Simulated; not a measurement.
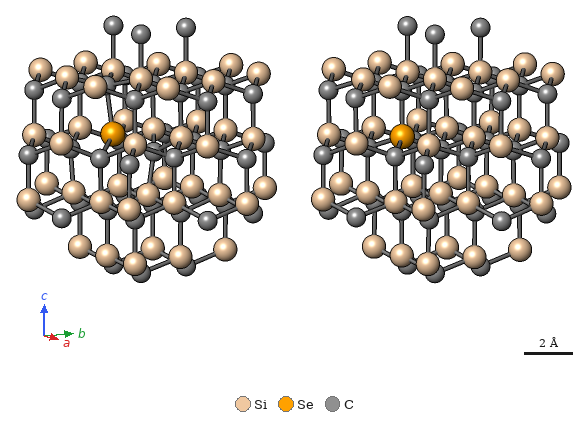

Two geometries of a defect cell of composition Si47SeC48 (cell charge −1), drawn at one scale. One is the start of a relaxation, the other its converged end. The picture is a ball-and-stick view of the atoms within 5.8 Å of the atom that moves most (axes of the cell of the calculation (origin shifted)), seen slightly off an axis.

Level of theory: DFT, PBEsol, PAW, plane waves. Settings: plane-wave cutoff 420 eV; k-point mesh 1 × 1 × 1; mesh shifted by (0.25, 0.25, 0.25); collinear spin; atoms relaxed in a fixed cell; force threshold 0.03 eV/Å; at most 80 steps.

**Which of the two is the end point?**

The left one is the relaxed one. After 10 geometry steps the energy has fallen by 2.449 eV per cell of the calculation. The largest force component goes from 2.5 to 0.015 eV/Å. The largest move is that of a C atom, 0.33 Å along [0 3 −1]. By element the largest moves are C 0.33 Å, Se 0.27 Å, Si 0.13 Å. The lattice vectors keep their values. Near-neighbour distances that change, for instance: C–Se 1.911 → 2.361 Å, C–Se 1.864 → 2.142 Å, C–Se 1.912 → 2.051 Å, C–Si 1.905 → 1.829 Å. Among the angles between lasting bonds that change: Si–C–Se 107.9° → 92.4°, Si–C–Se 109.1° → 94.1°, Si–C–Se 108.4° → 94.5°.

Limits of the set-up: the cell is charged, on a uniform background, and energies carry no finite-size correction.

The PBEsol relaxation behind this (96 atoms in its input) took 10 s (wall time) on one NVIDIA GB200 GPU, with 8 threads of Arm Neoverse V2. Launch command: `dft run in.yaml --threads 8 --pin off --max-ram 118750MiB --runs-dir r --events-out ev --progress --plain --backend cuda --devices 0, --max-vram 170GiB`. The host was shared with other jobs. The program was a development build.
